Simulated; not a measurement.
**What other settings do to the phonons of PtS2 monolayer (2H)**

Aim: a phonon run on PtS2 monolayer (2H) at the usual settings, then tests of other inputs against it.

Method: DFT PBE, scalar-relativistic, plane waves, PAW; PAW set soft_1.

**1. Starting point**

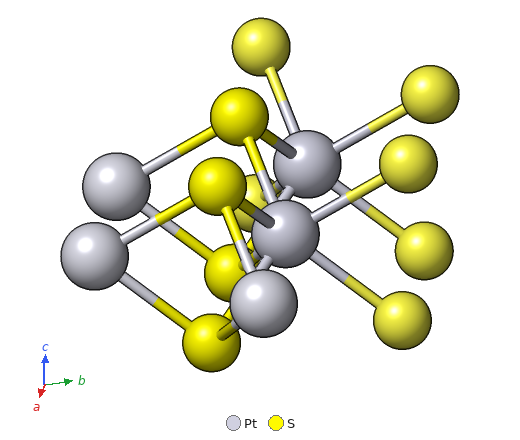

Start, viewed slightly off an axis; platinum light grey, sulfur yellow. 2×1×1 cells are drawn. Some periodic images of atoms are drawn too.

The cell holds 3 atoms: 1 Pt and 2 S. Cell: a = 3.487 Å, b = 3.487 Å, c = 30.000 Å, α = 90.0°, β = 90.0°, γ = 120.0°. It derives from PtS2. Vacuum lies along c.

**2. Zone-centre response**

The cell comes from relaxations at this level that are not shown. The zone centre comes first: it holds the modes that light can see, as far as symmetry allows. No field response is asked, since the mesh shows no gap.

File input.yaml:

```yaml
crystal:
  lattice:
    - [3.4867210453, 0.0, 0.0]
    - [-1.7433605227, 3.0195890011, 0.0]
    - [0.0, 0.0, 30.0]
  atoms:
    - { symbol: Pt, position: [0.3333333333, 0.6666666667, 0.3333333333] }
    - { symbol: S, position: [0.6666666667, 0.3333333333, 0.3795907371] }
    - { symbol: S, position: [0.6666666667, 0.3333333333, 0.2870759295] }
  periodic: [true, true, false]
kpoints:
  mp_grid: { grid: [18, 18, 1] }
hamiltonian:
  xc: pbe
  pseudopotentials: { kind: paw, paw: { folder: soft_1 } }
scf:
  occupations: { method: methfessel_paxton, width: 0.2 }
output:
  eigenvalues: true
phonons:
  method: dfpt
```

On the command line:

```console
$ dft run input.yaml --threads 4 --pin off --max-ram 16384MiB --backend cpu --events-out ev --progress --plain --runs-dir out
```

Numbers of over 12 decimals in the logs are rounded to 6 here.

Output:

```text
Engine: dft, aarch64-unknown-linux-gnu
Pseudopotentials: kind: paw
Pseudopotential: Pt, paw, valence charge 18, recommended cutoff 420 eV (normal), soft_1/Pt.paw
Pseudopotential: S, paw, valence charge 6, recommended cutoff 420 eV (normal), soft_1/S.paw
Functional definition: PBE
  parameter kappa = 0.804
  parameter beta = 0.066725
  exchange = pbe_x(kappa = kappa, mu = beta*pi^2/3)
  correlation = pbe_c(beta = beta)
Crystal: 3 atoms, lattice volume = 315.854 Å³
Basis set: ecut = 420 eV, 6167 PW (Γ), exchange–correlation on 48×48×432 points (8 copies of the dense FFT grid, shifted against one another)
Bands: 19, of which v1, the nominal top of the filled ones, is band 15 counted from 1 (14 counted from 0)
Symmetry: 12 space group operations
k-points: 91 of 324 (irreducible under 2 space group operations, time reversal used)
Non-local potential: Pt, projectors of the file, l = 0: 3, l = 1: 2, l = 2: 2, l = 3: 1
Non-local potential: S, projectors of the file, l = 0: 2, l = 1: 2, l = 2: 1
PAW form: soft (Blöchl's): semilocal exchange-correlation on the pseudo side does not see the compensation charge
PAW one-centre angular grid: Pt, 590 points (default); XC on 64 Gauss nodes
PAW one-centre angular grid: S, 110 points (default); XC on 64 Gauss nodes
Initial density: superposition of atomic densities (neutral atoms: chi_scale 0, normalization atom)
Initial wavefunctions: pseudopotential atomic-orbital guess
Functional: x = pbe(κ = 0.804, μ = 0.219515), c = pbe(β = 0.066725)
SCF iter   1: F=—  HF=-14329.162114 eV  |F-HF|=—  |Δ(HF+E_count)|=         —  Δρ=3.81e-2  dr2=6.15e0  ethr=3.10e-3  ⟨swp⟩=15.3  Hψ=16639  notcnv=0
preconditioner: auto → LDOS  [metal: Δε(μ)=0.035 eV  Ē_g=8.554 eV  σ=0.200 eV  W_gap=0.15  n_scr=16 (ndim 8)  ℏωp=9.8 eV  f_vac=0.778  D(μ)=2.94/eV (n_scr^D=12)  β→1.0]
SCF iter   2: F=—  HF=-14328.298563 eV  |F-HF|=—  |Δ(HF+E_count)|=   8.64e-1  S|Δr|=    0.00e0  Δρ=1.09e-2  dr2=7.43e-1  ethr=3.10e-3  ⟨swp⟩=3.1  Hψ=4665  notcnv=0
SCF iter   3: F=—  HF=-14328.210730 eV  |F-HF|=—  |Δ(HF+E_count)|=   8.78e-2  S|Δr|=    0.00e0  Δρ=7.51e-3  dr2=2.26e-1  ethr=2.48e-3  ⟨swp⟩=4.2  Hψ=4940  notcnv=0
SCF iter   4: F=—  HF=-14328.149875 eV  |F-HF|=—  |Δ(HF+E_count)|=   6.09e-2  S|Δr|=    0.00e0  Δρ=1.29e-3  dr2=1.39e-2  ethr=7.53e-4  ⟨swp⟩=3.3  Hψ=4581  notcnv=0
SCF iter   5: F=—  HF=-14328.147896 eV  |F-HF|=—  |Δ(HF+E_count)|=   1.98e-3  S|Δr|=    0.00e0  Δρ=3.00e-4  dr2=1.48e-4  ethr=4.63e-5  ⟨swp⟩=3.4  Hψ=4043  notcnv=0
SCF iter   6: F=—  HF=-14328.148084 eV  |F-HF|=—  |Δ(HF+E_count)|=   1.88e-4  S|Δr|=    0.00e0  Δρ=4.98e-5  dr2=8.47e-6  ethr=4.92e-7  ⟨swp⟩=3.5  Hψ=4180  notcnv=0
SCF iter   7: F=—  HF=-14328.148100 eV  |F-HF|=—  |Δ(HF+E_count)|=   1.58e-5  S|Δr|=    0.00e0  Δρ=1.48e-5  dr2=8.12e-7  ethr=2.82e-8  ⟨swp⟩=3.4  Hψ=3961  notcnv=0
SCF iter   8: F=—  HF=-14328.148204 eV  |F-HF|=—  |Δ(HF+E_count)|=   1.04e-4  S|Δr|=    0.00e0  Δρ=3.92e-6  dr2=4.34e-8  ethr=2.71e-9  ⟨swp⟩=3.3  Hψ=3779  notcnv=0
SCF iter   9: F=—  HF=-14328.148204 eV  |F-HF|=—  |Δ(HF+E_count)|=   1.46e-7  S|Δr|=    0.00e0  Δρ=9.17e-7  dr2=2.15e-9  ethr=1.45e-10  ⟨swp⟩=3.8  Hψ=4430  notcnv=0
SCF iter  10: F=—  HF=-14328.148204 eV  |F-HF|=—  |Δ(HF+E_count)|=   6.01e-9  S|Δr|=    0.00e0  Δρ=2.06e-7  dr2=1.07e-10  ethr=7.17e-12  ⟨swp⟩=3.9  Hψ=4529  notcnv=0
SCF iter  11: F=—  HF=-14328.148204 eV  |F-HF|=—  |Δ(HF+E_count)|=   1.74e-9  S|Δr|=    0.00e0  Δρ=4.44e-8  dr2=1.46e-11  ethr=1.00e-12  ⟨swp⟩=18.3  Hψ=16451  notcnv=0
SCF iter  12: F=-14328.148204 eV  HF=-14328.148204 eV  |F-HF|=3.46e-11  |Δ(HF+E_count)|=  2.06e-10  S|Δr|=    0.00e0  Δρ=8.86e-9  dr2=3.82e-13  ethr=1.00e-12  ⟨swp⟩=9.1  Hψ=10713  notcnv=0
SCF 1 converged in 12 iterations: F = -14328.148204 eV  dr2 = 3.82e-13
  greatest PAW one-centre occupation: 1.000 electrons in one spin orbital (limit 2), on the Pt atom at site 0 (counted from 0), in its partial waves of l = 0
DFPT response loops at Γ: preconditioner auto → none (partly filled bands, converged f_vac=0.779); β = 0.50; Broyden in place of MSR1
SCF converged after 12 iterations
Stability not checked: this state was not tested for a lower state beside it, because cold or Methfessel-Paxton smearing, or corrected tetrahedra, fill the levels in a way that the test cannot read (fill_not_monotonic; see scf.lower_state_search)
Free energy (F): -14328.148204 eV
Harris-Foulkes:  -14328.148204 eV  (|F-HF|=3.46e-11)
Internal energy: -14328.146066 eV  (E = F + TS)
E sigma→0 (E₀):  -14328.147670 eV
Entropy (-TS):   -0.002137 eV (-0.712 meV/atom)
Fermi energy:    -5.190061 eV
--- Per-component energies (eV) ---
  E_band       = -797.701056
  E_kinetic    = 803.148597
  E_local      = -51473.930043  (includes V_loc(G=0)·N_el)
  E_nonlocal   = 273.050494
  E_hartree    = 25184.803760
  E_xc         = -407.244870
  E_vxc        = -432.971476  (∫ρ·V_xc dr)
  E_paw        = -10700.659540  (= ΣΔE_a)
  E_vpaw       = -336.607253  (= ΣTr[D̂ρ^β])
  E_aug_tail   = 0.001114  (compensation charges beyond the density's cutoff)
  E_ewald      = 21992.684421
  E_smearing   = -0.002137  (= −TS)
  E_closure    = -0.000000  (closes the sum)
  Σ components = -14328.148204   (vs F -14328.148204, Δ=0.00e0)
--- Band table (eV; the first three rows and the last of 91) ---
  k-point 0: bands = [... 11 lower, -7.5409, -6.7713, -4.8873, -4.8873, -4.4973, -4.4973, -2.1717, -0.4507]
  k-point 1: bands = [... 11 lower, -7.5842, -6.7356, -4.9807, -4.8463, -4.6239, -4.5640, -1.9853, -0.4031]
  k-point 2: bands = [... 11 lower, -7.7150, -6.6643, -5.1892, -4.9158, -4.7520, -4.7321, -1.5279, -0.2638]
  k-point 90: bands = [... 11 lower, -8.7854, -7.8853, -7.5968, -5.9386, -4.7201, -3.8604, -0.4300, 1.2437]
--- Phonons (Γ-DFPT): 4 representative perturbations + reference, on 91 of 324 k-points (Σ response iterations 22) ---
  k mesh reduced under 2 symmetry operations, with k and −k counted as one. Each operation leaves every solved perturbation unchanged. A smaller set is not used because it would not reduce the number of displacements times k-points to solve
  ASR residual: 1.782e-5 → 0.000e0 eV/Å²; symmetrization residual: 1.491e-5 eV/Å²
  ASR residual per site (eV/Å²): 1.78e-5 1.56e-5 1.56e-5
  Γ frequencies (cm⁻¹): -65.03 -65.03 0.00 0.00 0.00 82.38 127.09 127.09 306.67
  non-analytic LO–TO correction: not included (Born effective charges unavailable; polar crystals: no LO–TO splitting at Γ)
```

Wall time 2.9 min (4 threads of Arm Neoverse N1, shared host); peak memory 1.9 GiB; 11 min of CPU time.

Numbers from this step:

| Item | Value |
| --- | --- |
| gap on the k-mesh | 0 eV |
| sum-rule residual before enforcement | 1.78e-5 eV/Å² |
| point group | -6m2 |
| area per atom | 3.509 Å² |
| highest optical mode at the zone centre (no LO-TO term) | 306.7 cm⁻¹ |
| lowest optical zone-centre mode | -65.03 cm⁻¹ |

Patterns of degenerate modes are one choice out of their space. Modes at Γ, with each element's share of the kinetic energy (negative means imaginary):

| mode | frequency (cm⁻¹) | symmetry | Pt % | S % |
| --- | --- | --- | --- | --- |
| 1 | -65.0 | E' | 25 | 75 |
| 2 | -65.0 | E' | 25 | 75 |
| 3 | 0.0 | acoustic | 75 | 25 |
| 4 | 0.0 | acoustic | 75 | 25 |
| 5 | 0.0 | acoustic | 75 | 25 |
| 6 | 82.4 | A2'' | 25 | 75 |
| 7 | 127.1 | E'' | 0 | 100 |
| 8 | 127.1 | E'' | 0 | 100 |
| 9 | 306.7 | A1' | 0 | 100 |

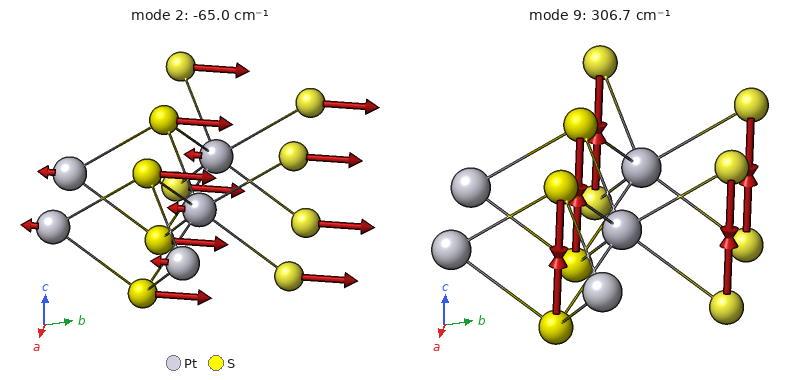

Displacement patterns of modes 2 and 9 at Γ; arrows are exaggerated. 2×1×1 cells are drawn. Some periodic images of atoms are drawn too.

Before it was imposed, the acoustic sum rule was missed by 1.8e-5 eV/Å². Small misses are needed for a sound result but don't prove that mesh and cutoff are converged. The lowest optical mode is imaginary, 65.0i cm⁻¹, so the energy falls along it.

**3. The dispersion**

Stability and thermal properties need the whole zone. Linear response on a 6×6×1 q mesh gives force constants as far as a supercell of that size would.

Changes to input.yaml since step 2:

```diff
@@ -21 +21,10 @@
   method: dfpt
+  qmesh: [6, 6, 1]
+  temperatures: { t_max: 1000, t_step: 50 }
+  qpath:
+    path:
+      - [0.0, 0.0, 0.0]
+      - [0.5, 0.0, 0.0]
+      - [0.33333333, 0.33333333, 0.0]
+      - [0.0, 0.0, 0.0]
+    npoints: 10
```

Output:

```text
[...]
Crystal: 3 atoms, lattice volume = 315.854 Å³
Basis set: ecut = 420 eV, 6167 PW (Γ), exchange–correlation on 48×48×432 points (8 copies of the dense FFT grid, shifted against one another)
Bands: 19, of which v1, the nominal top of the filled ones, is band 15 counted from 1 (14 counted from 0)
Symmetry: 12 space group operations
k-points: 37 of 324 (time reversal used)
[...]
SCF iter   1: F=—  HF=-14329.162035 eV  |F-HF|=—  |Δ(HF+E_count)|=         —  Δρ=3.81e-2  dr2=6.15e0  ethr=3.10e-3  ⟨swp⟩=15.0  Hψ=6662  notcnv=0
[...]
SCF iter  11: F=-14328.148204 eV  HF=-14328.148204 eV  |F-HF|=4.00e-11  |Δ(HF+E_count)|=   1.18e-9  S|Δr|=    0.00e0  Δρ=3.41e-8  dr2=7.09e-12  ethr=1.00e-12  ⟨swp⟩=16.1  Hψ=7407  notcnv=0
SCF 1 converged in 11 iterations: F = -14328.148204 eV  dr2 = 7.09e-12
[...]
phonons: the bands overlap, so this run is a metal and interpolates without the dipole-dipole term. If the crystal is really an insulator or semiconductor, its LO-TO splitting is missing
NSCF: frozen V_eff on 37 k-points
WARN: eigensolver did not converge (k=0): 1 band(s) unlocked after 2 eigensolves, warm-restarted (20 sweeps on the last) at ethr=1.51e-12 eV (storage-precision floor; scheduled 1.00e-12 eV) (lowest unlocked band 18, counted from 0; max residual 7.34e-5 eV among the unlocked bands, 7.34e-5 eV over every band; other slots of this pass that fall short are told together in one closing line; warning suppressed until the next SCF loop or pass starts)
WARN: eigensolver did not converge in 29 slots of this pass, the one above among them; of largest residual over every band (k=30): 1 band(s) unlocked (lowest unlocked band 18, counted from 0; max residual 4.95e-3 eV among the unlocked bands, 4.95e-3 eV over every band); of lowest unlocked band (k=0): band 18
[...]
DFPT response loops at q = (0, 0, 0) (fractional): preconditioner auto → none (partly filled bands, converged f_vac=0.779); β = 0.50; Broyden in place of MSR1
[...]
SCF converged after 11 iterations
[...]
Free energy (F): -14328.148204 eV
[...]
Internal energy: -14328.146066 eV  (E = F + TS)
E sigma→0 (E₀):  -14328.147670 eV
Entropy (-TS):   -0.002137 eV (-0.712 meV/atom)
Fermi energy:    -5.190057 eV
[...]
--- Band table (eV; the first three rows and the last of 37) ---
  k-point 0: bands = [... 11 lower, -7.5409, -6.7713, -4.8873, -4.8873, -4.4973, -4.4973, -2.1717, -0.4507]
  k-point 1: bands = [... 11 lower, -7.5842, -6.7356, -4.9807, -4.8463, -4.6239, -4.5640, -1.9853, -0.4031]
  k-point 2: bands = [... 11 lower, -7.7150, -6.6643, -5.1892, -4.9158, -4.7520, -4.7321, -1.5279, -0.2638]
  k-point 36: bands = [... 11 lower, -8.6625, -8.5077, -8.2461, -5.7929, -4.4447, -4.0417, -0.1569, 0.1839]
--- Phonons (Γ-DFPT): 4 representative perturbations + reference (Σ response iterations 22) ---
  ASR residual: 1.185e-4 → 0.000e0 eV/Å²; symmetrization residual: 2.364e-6 eV/Å²
  ASR residual per site (eV/Å²): 1.18e-4 2.09e-5 2.09e-5
  Γ frequencies (cm⁻¹): -65.03 -65.03 0.00 0.00 0.00 82.38 127.09 127.09 306.67
--- Phonons (arbitrary-q DFPT): 7 irreducible q on the 6×6×1 mesh ---
  q = [0.0000, 0.0000, 0.0000] (star 1, of the zone-centre solve; hermiticity 8.09e-7, symmetrization 1.64e-10): -65.03 -65.03 -0.00 0.00 0.00 82.38 127.09 127.09 306.67
  q = [0.0000, 0.1667, 0.0000] (star 6, 6 solved perturbations on 171 of 324 k-point pairs; hermiticity 2.67e-6, symmetrization 4.88e-9): -115.71 -84.93 -82.12 17.44 34.60 66.00 78.11 156.10 301.49
[...]
q = [0.1667, 0.1667, 0.0000] (star 6, 4 solved perturbations in 990 linear systems a pass and spin channel, the states on 324 of 324 k-point pairs; hermiticity 2.93e-6, symmetrization 3.53e-9): -116.07 -62.16 33.81 53.63 76.40 113.10 143.91 193.38 289.10
[...]
sum rule: each row above includes the acoustic sum rule's correction from the zone centre's row sums; it moved no ω² by more than (0.42 cm⁻¹)²
  mesh force constants: q→R imaginary residual 1.56e-18; ASR residual 1.185e-4 → 0.000e0 eV/Å²; symmetrization residual 1.776e-15 eV/Å²
  interpolated dispersion: 31 rows × 9 modes
  density of states and harmonic sums: on the 24×24×1 q-mesh, interpolated from the force constants of a 6×6×1 supercell (no non-analytic term)
  largest difference from the sums on the solved wave vectors: F 3.13e-2 eV, S 3.54e-5 and C_V 5.48e-6 eV/K
  zero-point energy: 0.063874 eV/cell   skipped modes (ω ≤ 0): 105, of them read as no rigid motion or as one in doubt: 102 (1.642e0 modes/cell left out, lowest -129.57 cm⁻¹)   left out of the sums: 1.83e-1 of the cell's modes: C_V's classical limit lies that fraction below 3 k_B per atom; for a crystal, a wire or a layer, F and S can be off by more, and a phonons.interpolated_qmesh denser along its periods is the remedy for the sampling
```

It took 41 min on 4 threads; peak memory 3.9 GiB; 2.7 h of CPU time.

This step gave:

| Property | Result |
| --- | --- |
| sum-rule residual before enforcement | 1.18e-4 eV/Å² |
| lowest frequency on the path | -129.4 cm⁻¹ |
| highest frequency on the path or at a solved wavevector | 306.7 cm⁻¹ |
| lowest mode on the q mesh (acoustic modes at Γ apart) | -116.1 cm⁻¹ |

Frequencies (cm⁻¹) solved at each irreducible wavevector; negative means imaginary. Frequencies by wavevector, by row:

| q in reciprocal lattice units | star | mode 1 | mode 2 | mode 3 | mode 4 | mode 5 | mode 6 | mode 7 | mode 8 | mode 9 |
| --- | --- | --- | --- | --- | --- | --- | --- | --- | --- | --- |
| 0 0 0 | 1 | -65 | -65 | 0 | 0 | 0 | 82.4 | 127.1 | 127.1 | 306.7 |
| 0 0.1667 0 | 6 | -115.7 | -84.9 | -82.1 | 17.4 | 34.6 | 66 | 78.1 | 156.1 | 301.5 |
| 0 0.3333 0 | 6 | -69 | -58.2 | 51 | 54.1 | 94.7 | 136.9 | 172.2 | 195.1 | 283.1 |
| 0 -0.5 0 | 3 | 47.2 | 71.5 | 77.4 | 103.2 | 156.6 | 177.2 | 195.8 | 222 | 266.3 |
| 0.1667 0.1667 0 | 6 | -116.1 | -62.2 | 33.8 | 53.6 | 76.4 | 113.1 | 143.9 | 193.4 | 289.1 |
| 0.1667 0.3333 0 | 12 | -43 | 54.7 | 64.6 | 105.1 | 141.4 | 176.3 | 205.3 | 216.2 | 273.3 |
| 0.3333 0.3333 0 | 2 | -105.2 | 41.1 | 66.6 | 129.6 | 131 | 178.8 | 217.5 | 236.1 | 268.9 |

Symmetry leaves 7 wavevectors to solve. The lowest mode among them, the acoustic zeros apart, lies at q = (0.167, 0.167, 0) and is imaginary, 116.1i cm⁻¹, so the energy falls along it. Between them the interpolated path dips to 129i cm⁻¹.

**4. Test: a smaller cell**

The change under test: a smaller cell. A smaller cell should stiffen most modes. Against the base run the input also has a 2×2×1 q mesh and a cap on SCF iterations.

Changes to input.yaml since step 3:

```diff
@@ -2,5 +2,5 @@
   lattice:
-    - [3.4867210453, 0.0, 0.0]
-    - [-1.7433605227, 3.0195890011, 0.0]
-    - [0.0, 0.0, 30.0]
+    - [3.312384993, 0.0, 0.0]
+    - [-1.6561924965, 2.868609551, 0.0]
+    - [0.0, 0.0, 28.5]
   atoms:
@@ -17,2 +17,3 @@
   occupations: { method: methfessel_paxton, width: 0.2 }
+  max_iter: 70
 output:
@@ -21,3 +22,3 @@
   method: dfpt
-  qmesh: [6, 6, 1]
+  qmesh: [2, 2, 1]
   temperatures: { t_max: 1000, t_step: 50 }
```

Output:

```text
[...]
Crystal: 3 atoms, lattice volume = 270.805 Å³
Basis set: ecut = 420 eV, 5363 PW (Γ), exchange–correlation on 48×48×384 points (8 copies of the dense FFT grid, shifted against one another)
Bands: 19, of which v1, the nominal top of the filled ones, is band 15 counted from 1 (14 counted from 0)
Symmetry: 12 space group operations
k-points: 37 of 324 (time reversal used)
[...]
SCF iter   1: F=—  HF=-14328.618044 eV  |F-HF|=—  |Δ(HF+E_count)|=         —  Δρ=4.02e-2  dr2=5.55e0  ethr=3.10e-3  ⟨swp⟩=16.8  Hψ=7352  notcnv=0
[...]
SCF iter  11: F=-14327.590967 eV  HF=-14327.590967 eV  |F-HF|=3.82e-11  |Δ(HF+E_count)|=   1.58e-9  S|Δr|=    0.00e0  Δρ=1.70e-8  dr2=9.69e-13  ethr=1.00e-12  ⟨swp⟩=19.2  Hψ=6740  notcnv=0
SCF 1 converged in 11 iterations: F = -14327.590967 eV  dr2 = 9.69e-13
[...]
SCF converged after 11 iterations
[...]
Free energy (F): -14327.590967 eV
[...]
Internal energy: -14327.588624 eV  (E = F + TS)
E sigma→0 (E₀):  -14327.590381 eV
Entropy (-TS):   -0.002343 eV (-0.781 meV/atom)
Fermi energy:    -4.964871 eV
[...]
--- Band table (eV; the first three rows and the last of 37) ---
  k-point 0: bands = [... 11 lower, -7.6338, -6.9147, -4.6089, -4.6089, -4.0367, -4.0367, -1.7015, -0.5461]
  k-point 1: bands = [... 11 lower, -7.6822, -6.8657, -4.7171, -4.5545, -4.2023, -4.1250, -1.4861, -0.4912]
  k-point 2: bands = [... 11 lower, -7.8331, -6.7593, -4.9597, -4.5826, -4.4030, -4.3707, -0.9618, -0.3274]
  k-point 36: bands = [... 11 lower, -9.0517, -8.8901, -8.7537, -5.6649, -4.1851, -3.3807, 0.0887, 0.4471]
[...]
ASR residual: 2.929e-5 → 0.000e0 eV/Å²; symmetrization residual: 3.728e-6 eV/Å²
  ASR residual per site (eV/Å²): 2.93e-5 1.27e-5 1.27e-5
  Γ frequencies (cm⁻¹): 0.00 0.00 0.00 156.36 172.32 172.32 209.05 209.05 382.64
--- Phonons (arbitrary-q DFPT): 2 irreducible q on the 2×2×1 mesh ---
[...]
interpolated dispersion: 31 rows × 9 modes
[...]
```

Wall time 4.5 min (4 threads); peak memory 1.5 GiB; 18 min of CPU time.

The run finished. A setting was moved off its sound value on purpose, so it serves as a test and not as the result.

The fault put into the input: a cell 5 % too short on each side.

(Part 1 of 2 ends here.)

[Logs are printed without paths, hosts, clocks, repeated set-up lines and the standing remarks that a program may print on its own settings, such as how far it seeks lower states.]

[Hosts, paths, dates, database ids (printed as entryN), source tags and the programs' standing remarks are cut or masked in the printed files.]
